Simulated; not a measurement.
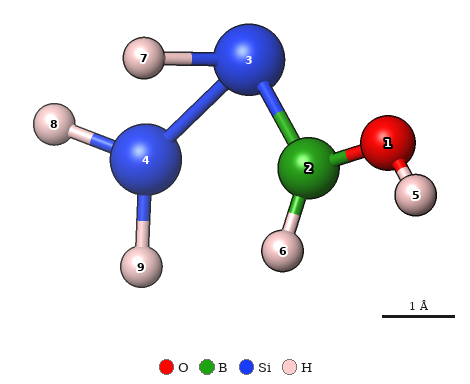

Figure 1. The structure as given in the input (ball-and-stick view, seen at a tilt; atoms are numbered from 1 in the order of the input). Bond lengths as drawn: B–H 1.22 Å, B–O 1.35 Å, B–Si 2.08 Å, H–O 0.97 Å, H–Si 1.50 to 1.58 Å and Si–Si 2.23 Å.

# Molecular dynamics of BSi2H5O (part 1 of 4)

- system: BSi2H5O
- method: RKS B3LYP-D4/def2-SVP

It belongs to a series of runs on one base structure; here: dynamics from the highest image of the converged band. Figures and captions count atoms from 1; the log counts them from 0 in places.

### Input
```yaml
crystal:
  periodic: [false, false, false]
  atoms:
    - { symbol: O, position_ang: [-0.217554, 2.090233, -1.488796] }
    - { symbol: B, position_ang: [-0.344229, 1.034555, -0.649207] }
    - { symbol: Si, position_ang: [1.39843, -0.05918, -0.366937] }
    - { symbol: Si, position_ang: [0.469027, -1.281138, 1.254595] }
    - { symbol: H, position_ang: [-1.033342, 2.602184, -1.581857] }
    - { symbol: H, position_ang: [-1.423867, 0.862476, -0.111056] }
    - { symbol: H, position_ang: [0.915237, -1.505731, -0.771853] }
    - { symbol: H, position_ang: [0.994014, -2.640177, 1.601712] }
    - { symbol: H, position_ang: [-0.757716, -1.103222, 2.1134] }
basis:
  gaussian: { orbitals: def2-SVP }
hamiltonian:
  xc: b3lyp
  dispersion: d4
md:
  timestep: 0.5
  n_steps: 200
  ensemble: nve
  temperature: 100.0
  initial_velocities: maxwell_boltzmann
  seed: 6664
```

Launch command:
```bash
dft run input.yaml --threads 2 --pin off --max-ram 3072MiB --backend cpu --events-out ev --progress --plain --runs-dir out
```

### Output
```
Engine: dft, x86_64-unknown-linux-gnu
Functional definition: B3LYP
  parameter a0 = 0.2
  parameter ax = 0.72
  parameter ac = 0.81
  exchange = (1 - a0 - ax)*slater_x + ax*b88_x + a0*exact_x
  correlation = (1 - ac)*vwn_rpa_c + ac*lyp_c
930 factors; integrals over basis functions are off by at most 2.7e-4 eV
mean field evaluation 1: about -18548.4277 eV, gradient 4.5e1 eV
mean field evaluation 2: about -18539.9546 eV, gradient 7.9e1 eV
mean field evaluation 4: about -18552.5174 eV, gradient 3.6e0 eV
mean field evaluation 8: about -18552.5857 eV, gradient 8.6e-2 eV
mean field evaluation 16: about -18552.5857 eV, gradient 5.6e-5 eV
mean field -18552.58574472 eV, -681.7949507240 hartree, gradient 5.6e-5 eV, S^2 0.000000; 0 other end points of the search recorded, 0 dependent functions left out
the calculation of the forces begins
reference -18552.58601083 eV, -681.7949605037 hartree; 23, 23 occupied and 66, 66 virtual orbitals, 930 factors
md step     0: t =     0.00 fs  T =   100.0 K  F+E_penalty+E_count = -18552.93732808 eV  E_kin = 0.090482 eV  conserved = -18552.84684608 eV  (26 SCF iters)
these checks for a lower state are left out or cut short: starts, cluster_reference, orbital_swaps, neighbouring_geometries, increment
930 factors; integrals over basis functions are off by at most 2.7e-4 eV
mean field -18552.58408273 eV, -681.7948896471 hartree, gradient 1.1e-5 eV, S^2 0.000000; 0 other end points of the search recorded, 0 dependent functions left out
the calculation of the forces begins
reference -18552.58434855 eV, -681.7948994160 hartree; 23, 23 occupied and 66, 66 virtual orbitals, 930 factors
md step     1: t =     0.50 fs  T =    98.1 K  F+E_penalty+E_count = -18552.93563312 eV  E_kin = 0.088805 eV  conserved = -18552.84682847 eV  (25 SCF iters)
[... from here on the SCF iterations and repeated set-up lines of each step are left out, up to the last step ...]
md step     2: t =     1.00 fs  T =    93.9 K  F+E_penalty+E_count = -18552.93175169 eV  E_kin = 0.084969 eV  conserved = -18552.84678281 eV  (25 SCF iters)
md step     3: t =     1.50 fs  T =    88.1 K  F+E_penalty+E_count = -18552.92640651 eV  E_kin = 0.079683 eV  conserved = -18552.84672327 eV  (25 SCF iters)
md step     4: t =     2.00 fs  T =    81.6 K  F+E_penalty+E_count = -18552.92053510 eV  E_kin = 0.073867 eV  conserved = -18552.84666841 eV  (26 SCF iters)
md step     5: t =     2.50 fs  T =    75.6 K  F+E_penalty+E_count = -18552.91500217 eV  E_kin = 0.068370 eV  conserved = -18552.84663217 eV  (26 SCF iters)
md step     6: t =     3.00 fs  T =    70.5 K  F+E_penalty+E_count = -18552.91038480 eV  E_kin = 0.063767 eV  conserved = -18552.84661781 eV  (25 SCF iters)
md step     7: t =     3.50 fs  T =    66.6 K  F+E_penalty+E_count = -18552.90691864 eV  E_kin = 0.060300 eV  conserved = -18552.84661906 eV  (26 SCF iters)
md step     8: t =     4.00 fs  T =    64.1 K  F+E_penalty+E_count = -18552.90459261 eV  E_kin = 0.057967 eV  conserved = -18552.84662582 eV  (26 SCF iters)
md step     9: t =     4.50 fs  T =    62.6 K  F+E_penalty+E_count = -18552.90330303 eV  E_kin = 0.056672 eV  conserved = -18552.84663104 eV  (26 SCF iters)
md step    10: t =     5.00 fs  T =    62.3 K  F+E_penalty+E_count = -18552.90296484 eV  E_kin = 0.056331 eV  conserved = -18552.84663348 eV  (26 SCF iters)
md step    11: t =     5.50 fs  T =    62.9 K  F+E_penalty+E_count = -18552.90353210 eV  E_kin = 0.056895 eV  conserved = -18552.84663697 eV  (25 SCF iters)
md step    12: t =     6.00 fs  T =    64.4 K  F+E_penalty+E_count = -18552.90494192 eV  E_kin = 0.058296 eV  conserved = -18552.84664637 eV  (24 SCF iters)
md step    13: t =     6.50 fs  T =    66.7 K  F+E_penalty+E_count = -18552.90703787 eV  E_kin = 0.060373 eV  conserved = -18552.84666438 eV  (24 SCF iters)
md step    14: t =     7.00 fs  T =    69.4 K  F+E_penalty+E_count = -18552.90952787 eV  E_kin = 0.062839 eV  conserved = -18552.84668921 eV  (25 SCF iters)
md step    15: t =     7.50 fs  T =    72.2 K  F+E_penalty+E_count = -18552.91201295 eV  E_kin = 0.065299 eV  conserved = -18552.84671438 eV  (25 SCF iters)
md step    16: t =     8.00 fs  T =    74.4 K  F+E_penalty+E_count = -18552.91409122 eV  E_kin = 0.067360 eV  conserved = -18552.84673073 eV  (25 SCF iters)
md step    17: t =     8.50 fs  T =    76.0 K  F+E_penalty+E_count = -18552.91550816 eV  E_kin = 0.068780 eV  conserved = -18552.84672865 eV  (26 SCF iters)
md step    18: t =     9.00 fs  T =    76.9 K  F+E_penalty+E_count = -18552.91630119 eV  E_kin = 0.069598 eV  conserved = -18552.84670336 eV  (26 SCF iters)
md step    19: t =     9.50 fs  T =    77.6 K  F+E_penalty+E_count = -18552.91686633 eV  E_kin = 0.070207 eV  conserved = -18552.84665958 eV  (25 SCF iters)
md step    20: t =    10.00 fs  T =    78.8 K  F+E_penalty+E_count = -18552.91788825 eV  E_kin = 0.071278 eV  conserved = -18552.84661005 eV  (27 SCF iters)
md step    21: t =    10.50 fs  T =    81.3 K  F+E_penalty+E_count = -18552.92013796 eV  E_kin = 0.073566 eV  conserved = -18552.84657214 eV  (25 SCF iters)
md step    22: t =    11.00 fs  T =    85.8 K  F+E_penalty+E_count = -18552.92420636 eV  E_kin = 0.077647 eV  conserved = -18552.84655904 eV  (26 SCF iters)
md step    23: t =    11.50 fs  T =    92.5 K  F+E_penalty+E_count = -18552.93030099 eV  E_kin = 0.083728 eV  conserved = -18552.84657337 eV  (26 SCF iters)
md step    24: t =    12.00 fs  T =   101.2 K  F+E_penalty+E_count = -18552.93820716 eV  E_kin = 0.091601 eV  conserved = -18552.84660593 eV  (26 SCF iters)
md step    25: t =    12.50 fs  T =   111.4 K  F+E_penalty+E_count = -18552.94742748 eV  E_kin = 0.100786 eV  conserved = -18552.84664185 eV  (26 SCF iters)
md step    26: t =    13.00 fs  T =   122.4 K  F+E_penalty+E_count = -18552.95741213 eV  E_kin = 0.110743 eV  conserved = -18552.84666866 eV  (25 SCF iters)
md step    27: t =    13.50 fs  T =   133.8 K  F+E_penalty+E_count = -18552.96775214 eV  E_kin = 0.121075 eV  conserved = -18552.84667709 eV  (25 SCF iters, 3 dispersion substeps)
md step    28: t =    14.00 fs  T =   145.4 K  F+E_penalty+E_count = -18552.97825950 eV  E_kin = 0.131586 eV  conserved = -18552.84667398 eV  (25 SCF iters, 3 dispersion substeps)
md step    29: t =    14.50 fs  T =   157.2 K  F+E_penalty+E_count = -18552.98890663 eV  E_kin = 0.142239 eV  conserved = -18552.84666720 eV  (25 SCF iters, 3 dispersion substeps)
md step    30: t =    15.00 fs  T =   169.1 K  F+E_penalty+E_count = -18552.99971117 eV  E_kin = 0.153045 eV  conserved = -18552.84666605 eV  (25 SCF iters, 3 dispersion substeps)
md step    31: t =    15.50 fs  T =   181.2 K  F+E_penalty+E_count = -18553.01064218 eV  E_kin = 0.163968 eV  conserved = -18552.84667402 eV  (30 SCF iters, 3 dispersion substeps)
md step    32: t =    16.00 fs  T =   193.3 K  F+E_penalty+E_count = -18553.02163024 eV  E_kin = 0.174941 eV  conserved = -18552.84668929 eV  (30 SCF iters, 3 dispersion substeps)
md step    33: t =    16.50 fs  T =   205.5 K  F+E_penalty+E_count = -18553.03266091 eV  E_kin = 0.185954 eV  conserved = -18552.84670664 eV  (29 SCF iters, 3 dispersion substeps)
md step    34: t =    17.00 fs  T =   217.9 K  F+E_penalty+E_count = -18553.04383762 eV  E_kin = 0.197117 eV  conserved = -18552.84672022 eV  (30 SCF iters, 3 dispersion substeps)
md step    35: t =    17.50 fs  T =   230.5 K  F+E_penalty+E_count = -18553.05532864 eV  E_kin = 0.208600 eV  conserved = -18552.84672864 eV  (29 SCF iters, 3 dispersion substeps)
md step    36: t =    18.00 fs  T =   243.7 K  F+E_penalty+E_count = -18553.06725392 eV  E_kin = 0.220520 eV  conserved = -18552.84673346 eV  (30 SCF iters, 3 dispersion substeps)
md step    37: t =    18.50 fs  T =   257.4 K  F+E_penalty+E_count = -18553.07962230 eV  E_kin = 0.232880 eV  conserved = -18552.84674256 eV  (30 SCF iters, 3 dispersion substeps)
md step    38: t =    19.00 fs  T =   271.3 K  F+E_penalty+E_count = -18553.09228289 eV  E_kin = 0.245515 eV  conserved = -18552.84676806 eV  (29 SCF iters, 3 dispersion substeps)
md step    39: t =    19.50 fs  T =   285.1 K  F+E_penalty+E_count = -18553.10482815 eV  E_kin = 0.258009 eV  conserved = -18552.84681925 eV  (30 SCF iters, 3 dispersion substeps)
md step    40: t =    20.00 fs  T =   298.0 K  F+E_penalty+E_count = -18553.11649518 eV  E_kin = 0.269599 eV  conserved = -18552.84689627 eV  (28 SCF iters, 3 dispersion substeps)
md step    41: t =    20.50 fs  T =   308.6 K  F+E_penalty+E_count = -18553.12618031 eV  E_kin = 0.279195 eV  conserved = -18552.84698494 eV  (30 SCF iters, 3 dispersion substeps)
md step    42: t =    21.00 fs  T =   315.6 K  F+E_penalty+E_count = -18553.13264689 eV  E_kin = 0.285586 eV  conserved = -18552.84706098 eV  (30 SCF iters, 3 dispersion substeps)
md step    43: t =    21.50 fs  T =   318.1 K  F+E_penalty+E_count = -18553.13488174 eV  E_kin = 0.287783 eV  conserved = -18552.84709911 eV  (30 SCF iters, 3 dispersion substeps)
md step    44: t =    22.00 fs  T =   315.4 K  F+E_penalty+E_count = -18553.13246457 eV  E_kin = 0.285381 eV  conserved = -18552.84708317 eV  (30 SCF iters, 3 dispersion substeps)
md step    45: t =    22.50 fs  T =   308.1 K  F+E_penalty+E_count = -18553.12579813 eV  E_kin = 0.278786 eV  conserved = -18552.84701241 eV  (30 SCF iters, 3 dispersion substeps)
md step    46: t =    23.00 fs  T =   297.5 K  F+E_penalty+E_count = -18553.11610588 eV  E_kin = 0.269204 eV  conserved = -18552.84690229 eV  (30 SCF iters, 3 dispersion substeps)
md step    47: t =    23.50 fs  T =   285.6 K  F+E_penalty+E_count = -18553.10518886 eV  E_kin = 0.258409 eV  conserved = -18552.84677998 eV  (30 SCF iters, 3 dispersion substeps)
md step    48: t =    24.00 fs  T =   274.5 K  F+E_penalty+E_count = -18553.09500755 eV  E_kin = 0.248331 eV  conserved = -18552.84667622 eV  (30 SCF iters, 3 dispersion substeps)
md step    49: t =    24.50 fs  T =   265.9 K  F+E_penalty+E_count = -18553.08720524 eV  E_kin = 0.240587 eV  conserved = -18552.84661808 eV  (29 SCF iters, 3 dispersion substeps)
md step    50: t =    25.00 fs  T =   260.9 K  F+E_penalty+E_count = -18553.08270479 eV  E_kin = 0.236085 eV  conserved = -18552.84661990 eV  (30 SCF iters, 3 dispersion substeps)
md step    51: t =    25.50 fs  T =   259.5 K  F+E_penalty+E_count = -18553.08150635 eV  E_kin = 0.234829 eV  conserved = -18552.84667724 eV  (31 SCF iters, 3 dispersion substeps)
md step    52: t =    26.00 fs  T =   260.8 K  F+E_penalty+E_count = -18553.08275692 eV  E_kin = 0.235987 eV  conserved = -18552.84677012 eV  (30 SCF iters, 3 dispersion substeps)
md step    53: t =    26.50 fs  T =   263.2 K  F+E_penalty+E_count = -18553.08505586 eV  E_kin = 0.238186 eV  conserved = -18552.84687005 eV  (30 SCF iters, 3 dispersion substeps)
md step    54: t =    27.00 fs  T =   265.2 K  F+E_penalty+E_count = -18553.08687450 eV  E_kin = 0.239921 eV  conserved = -18552.84695323 eV  (31 SCF iters, 3 dispersion substeps)
md step    55: t =    27.50 fs  T =   265.1 K  F+E_penalty+E_count = -18553.08691525 eV  E_kin = 0.239907 eV  conserved = -18552.84700791 eV  (31 SCF iters, 3 dispersion substeps)
md step    56: t =    28.00 fs  T =   262.2 K  F+E_penalty+E_count = -18553.08429229 eV  E_kin = 0.237258 eV  conserved = -18552.84703455 eV  (31 SCF iters, 3 dispersion substeps)
md step    57: t =    28.50 fs  T =   255.8 K  F+E_penalty+E_count = -18553.07852595 eV  E_kin = 0.231485 eV  conserved = -18552.84704050 eV  (31 SCF iters, 3 dispersion substeps)
md step    58: t =    29.00 fs  T =   245.8 K  F+E_penalty+E_count = -18553.06944457 eV  E_kin = 0.222413 eV  conserved = -18552.84703109 eV  (31 SCF iters, 3 dispersion substeps)
md step    59: t =    29.50 fs  T =   232.2 K  F+E_penalty+E_count = -18553.05711907 eV  E_kin = 0.210114 eV  conserved = -18552.84700504 eV  (29 SCF iters, 3 dispersion substeps)
md step    60: t =    30.00 fs  T =   215.4 K  F+E_penalty+E_count = -18553.04188886 eV  E_kin = 0.194932 eV  conserved = -18552.84695680 eV  (31 SCF iters, 3 dispersion substeps)
md step    61: t =    30.50 fs  T =   196.2 K  F+E_penalty+E_count = -18553.02444256 eV  E_kin = 0.177557 eV  conserved = -18552.84688572 eV  (30 SCF iters, 3 dispersion substeps)
md step    62: t =    31.00 fs  T =   175.8 K  F+E_penalty+E_count = -18553.00585000 eV  E_kin = 0.159055 eV  conserved = -18552.84679518 eV  (31 SCF iters, 3 dispersion substeps)
md step    63: t =    31.50 fs  T =   155.6 K  F+E_penalty+E_count = -18552.98749407 eV  E_kin = 0.140797 eV  conserved = -18552.84669665 eV  (31 SCF iters, 3 dispersion substeps)
md step    64: t =    32.00 fs  T =   137.4 K  F+E_penalty+E_count = -18552.97088547 eV  E_kin = 0.124280 eV  conserved = -18552.84660515 eV  (25 SCF iters, 3 dispersion substeps)
md step    65: t =    32.50 fs  T =   122.6 K  F+E_penalty+E_count = -18552.95742132 eV  E_kin = 0.110887 eV  conserved = -18552.84653449 eV  (25 SCF iters, 3 dispersion substeps)
md step    66: t =    33.00 fs  T =   112.4 K  F+E_penalty+E_count = -18552.94816496 eV  E_kin = 0.101671 eV  conserved = -18552.84649366 eV  (24 SCF iters, 3 dispersion substeps)
md step    67: t =    33.50 fs  T =   107.5 K  F+E_penalty+E_count = -18552.94371056 eV  E_kin = 0.097227 eV  conserved = -18552.84648395 eV  (23 SCF iters, 3 dispersion substeps)
md step    68: t =    34.00 fs  T =   107.9 K  F+E_penalty+E_count = -18552.94416831 eV  E_kin = 0.097669 eV  conserved = -18552.84649956 eV  (25 SCF iters, 3 dispersion substeps)
md step    69: t =    34.50 fs  T =   113.5 K  F+E_penalty+E_count = -18552.94926349 eV  E_kin = 0.102733 eV  conserved = -18552.84653057 eV  (25 SCF iters, 3 dispersion substeps)
md step    70: t =    35.00 fs  T =   123.7 K  F+E_penalty+E_count = -18552.95850480 eV  E_kin = 0.111939 eV  conserved = -18552.84656613 eV  (25 SCF iters, 3 dispersion substeps)
md step    71: t =    35.50 fs  T =   137.9 K  F+E_penalty+E_count = -18552.97135291 eV  E_kin = 0.124753 eV  conserved = -18552.84659956 eV  (25 SCF iters, 3 dispersion substeps)
md step    72: t =    36.00 fs  T =   155.5 K  F+E_penalty+E_count = -18552.98731052 eV  E_kin = 0.140678 eV  conserved = -18552.84663294 eV  (25 SCF iters, 3 dispersion substeps)
md step    73: t =    36.50 fs  T =   176.0 K  F+E_penalty+E_count = -18553.00588301 eV  E_kin = 0.159208 eV  conserved = -18552.84667500 eV  (25 SCF iters, 3 dispersion substeps)
md step    74: t =    37.00 fs  T =   198.6 K  F+E_penalty+E_count = -18553.02643460 eV  E_kin = 0.179699 eV  conserved = -18552.84673574 eV  (30 SCF iters, 3 dispersion substeps)
md step    75: t =    37.50 fs  T =   222.4 K  F+E_penalty+E_count = -18553.04803251 eV  E_kin = 0.201214 eV  conserved = -18552.84681854 eV  (30 SCF iters, 3 dispersion substeps)
md step    76: t =    38.00 fs  T =   245.9 K  F+E_penalty+E_count = -18553.06939874 eV  E_kin = 0.222483 eV  conserved = -18552.84691570 eV  (31 SCF iters, 3 dispersion substeps)
md step    77: t =    38.50 fs  T =   267.5 K  F+E_penalty+E_count = -18553.08903503 eV  E_kin = 0.242025 eV  conserved = -18552.84701042 eV  (31 SCF iters, 3 dispersion substeps)
md step    78: t =    39.00 fs  T =   285.6 K  F+E_penalty+E_count = -18553.10548698 eV  E_kin = 0.258404 eV  conserved = -18552.84708297 eV  (30 SCF iters, 3 dispersion substeps)
md step    79: t =    39.50 fs  T =   299.0 K  F+E_penalty+E_count = -18553.11764110 eV  E_kin = 0.270521 eV  conserved = -18552.84712038 eV  (30 SCF iters, 3 dispersion substeps)
md step    80: t =    40.00 fs  T =   307.0 K  F+E_penalty+E_count = -18553.12493313 eV  E_kin = 0.277815 eV  conserved = -18552.84711831 eV  (28 SCF iters, 3 dispersion substeps)
md step    81: t =    40.50 fs  T =   309.8 K  F+E_penalty+E_count = -18553.12741691 eV  E_kin = 0.280336 eV  conserved = -18552.84708095 eV  (31 SCF iters, 3 dispersion substeps)
md step    82: t =    41.00 fs  T =   308.0 K  F+E_penalty+E_count = -18553.12570184 eV  E_kin = 0.278684 eV  conserved = -18552.84701785 eV  (31 SCF iters, 3 dispersion substeps)
md step    83: t =    41.50 fs  T =   302.7 K  F+E_penalty+E_count = -18553.12080739 eV  E_kin = 0.273866 eV  conserved = -18552.84694155 eV  (30 SCF iters, 3 dispersion substeps)
md step    84: t =    42.00 fs  T =   295.2 K  F+E_penalty+E_count = -18553.11397325 eV  E_kin = 0.267110 eV  conserved = -18552.84686334 eV  (30 SCF iters, 3 dispersion substeps)
md step    85: t =    42.50 fs  T =   287.0 K  F+E_penalty+E_count = -18553.10646336 eV  E_kin = 0.259671 eV  conserved = -18552.84679281 eV  (29 SCF iters, 3 dispersion substeps)
md step    86: t =    43.00 fs  T =   279.2 K  F+E_penalty+E_count = -18553.09940097 eV  E_kin = 0.252666 eV  conserved = -18552.84673546 eV  (30 SCF iters, 3 dispersion substeps)
md step    87: t =    43.50 fs  T =   273.0 K  F+E_penalty+E_count = -18553.09367915 eV  E_kin = 0.246987 eV  conserved = -18552.84669261 eV  (30 SCF iters, 3 dispersion substeps)
md step    88: t =    44.00 fs  T =   268.9 K  F+E_penalty+E_count = -18553.08994402 eV  E_kin = 0.243279 eV  conserved = -18552.84666515 eV  (30 SCF iters, 3 dispersion substeps)
md step    89: t =    44.50 fs  T =   267.4 K  F+E_penalty+E_count = -18553.08859835 eV  E_kin = 0.241944 eV  conserved = -18552.84665425 eV  (30 SCF iters, 3 dispersion substeps)
md step    90: t =    45.00 fs  T =   268.7 K  F+E_penalty+E_count = -18553.08978449 eV  E_kin = 0.243120 eV  conserved = -18552.84666472 eV  (30 SCF iters, 3 dispersion substeps)
md step    91: t =    45.50 fs  T =   272.6 K  F+E_penalty+E_count = -18553.09332184 eV  E_kin = 0.246622 eV  conserved = -18552.84669990 eV  (30 SCF iters, 3 dispersion substeps)
md step    92: t =    46.00 fs  T =   278.4 K  F+E_penalty+E_count = -18553.09864685 eV  E_kin = 0.251888 eV  conserved = -18552.84675851 eV  (30 SCF iters, 3 dispersion substeps)
md step    93: t =    46.50 fs  T =   285.1 K  F+E_penalty+E_count = -18553.10482677 eV  E_kin = 0.257995 eV  conserved = -18552.84683218 eV  (30 SCF iters, 3 dispersion substeps)
md step    94: t =    47.00 fs  T =   291.5 K  F+E_penalty+E_count = -18553.11069993 eV  E_kin = 0.263796 eV  conserved = -18552.84690383 eV  (30 SCF iters, 3 dispersion substeps)
md step    95: t =    47.50 fs  T =   296.4 K  F+E_penalty+E_count = -18553.11513250 eV  E_kin = 0.268176 eV  conserved = -18552.84695624 eV  (30 SCF iters, 3 dispersion substeps)
md step    96: t =    48.00 fs  T =   298.7 K  F+E_penalty+E_count = -18553.11728594 eV  E_kin = 0.270307 eV  conserved = -18552.84697930 eV  (30 SCF iters, 3 dispersion substeps)
md step    97: t =    48.50 fs  T =   298.2 K  F+E_penalty+E_count = -18553.11678060 eV  E_kin = 0.269807 eV  conserved = -18552.84697370 eV  (30 SCF iters, 3 dispersion substeps)
md step    98: t =    49.00 fs  T =   294.8 K  F+E_penalty+E_count = -18553.11369235 eV  E_kin = 0.266743 eV  conserved = -18552.84694943 eV  (30 SCF iters, 3 dispersion substeps)
md step    99: t =    49.50 fs  T =   289.0 K  F+E_penalty+E_count = -18553.10840184 eV  E_kin = 0.261481 eV  conserved = -18552.84692070 eV  (28 SCF iters, 3 dispersion substeps)
md step   100: t =    50.00 fs  T =   281.2 K  F+E_penalty+E_count = -18553.10137496 eV  E_kin = 0.254475 eV  conserved = -18552.84689956 eV  (31 SCF iters, 3 dispersion substeps)
md step   101: t =    50.50 fs  T =   272.0 K  F+E_penalty+E_count = -18553.09296864 eV  E_kin = 0.246077 eV  conserved = -18552.84689181 eV  (30 SCF iters, 3 dispersion substeps)
```

The B3LYP-D4/def2-SVP dynamics run behind this (9 atoms in its input) needed 2.6 min of wall time on 2 threads of AMD EPYC 9R45 (Zen 5), with a peak memory of 0.19 GiB. The host was shared, so the time is rough. The program was a development build.
